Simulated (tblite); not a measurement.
**Run report: GaCl2, frequency calculation**

The run: frequency calculation of GaCl2, multiplicity 2, SMILES [Cl][Ga][Cl]. Method and program: GFN2-xTB harmonic vibrations, gas phase (tblite 0.8.0).

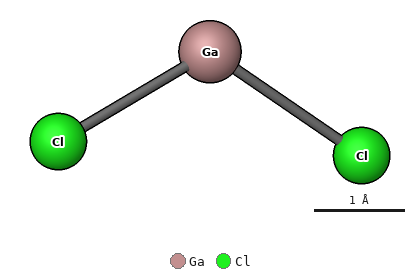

The structure (ball-and-stick view, seen at a tilt). Sticks mark near contacts.

## Input file
```
{"job": {"kind": "ir", "xc": "GFN2-xTB", "basis": "xTB"}, "charge": 0, "multiplicity": 2}
Ga     0.004043     0.018740    -0.018657
Cl     2.144605    -0.334380     0.008948
Cl    -1.370784    -1.660013    -0.049981
```

The first line tells a small driver script what to run in tblite; the rest is the geometry in Å.

Machine: 1 CPU thread, shared host.

Launched with:
```bash
OMP_NUM_THREADS=1 python <driver script> task.json out
```

## The program's output
```
mode    cm-1     km/mol
  1      81.2      3.77
  2     292.8     15.41
  3     314.9     52.27
ZPE 4.120  H(298)-E 18.243  G(298)-E -73.088 kJ/mol  S 306.33 J/(mol K)
```

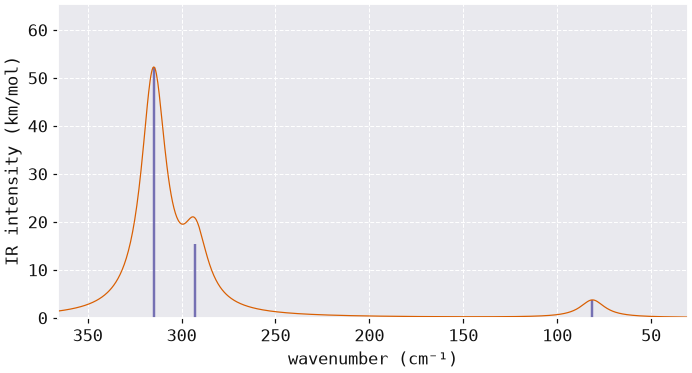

Harmonic infrared spectrum, unscaled: sticks (degenerate modes added up, dark ones marked on the axis) with a Lorentzian envelope of 16 cm⁻¹ full width, scaled to the tallest stick. 3 modes from 81 to 315 cm⁻¹, none imaginary. The strongest line is at 315 cm⁻¹ (52 km/mol). All modes, in cm⁻¹ (km/mol): 81 (3.8), 293 (15.4), 315 (52).

## Key numbers

| quantity | value |
| --- | --- |
| outcome | converged |
| total energy | −283.0467 eV |
| zero-point energy | 0.9850 kcal/mol |
| peak memory | 0.61 GiB |

Run time: the GFN2-xTB harmonic vibrations run behind this (3 atoms in its input) took 0.12 s on one thread of AMD EPYC 7B13. The machine was shared with other jobs.
